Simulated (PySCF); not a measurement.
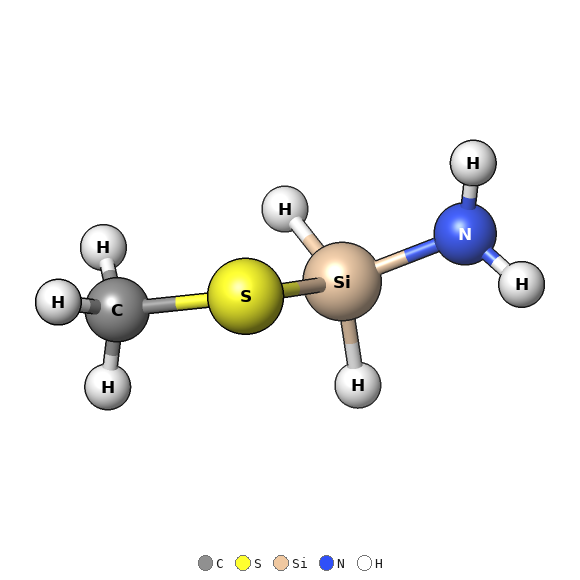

Ball-and-stick drawing of a structure.

The geometry was computed by an optimisation with PBE0-D3(BJ)/def2-SVP. No frequency run is at hand to confirm it as a minimum.

### Count the atoms of each element.

CH₇NSSi, 11 atoms: 1 carbon, 7 hydrogen, 1 nitrogen, 1 sulfur and 1 silicon.

### Describe its rings.

It has no ring.

### Name some functional groups or characteristic bonds that it holds.

Among them: Si–H bond, Si–N bond.

### How many bonds of each kind are drawn?

3 C–H, 2 Si–H, 2 N–H, 1 C–S, 1 S–Si, 1 N–Si.

Run time: the PBE0-D3(BJ)/def2-SVP geometry optimisation behind this (11 atoms in its input) took 96 s of wall time on one thread of Arm Neoverse V1, with a peak memory of 0.39 GiB. The host was shared, so the time is rough.
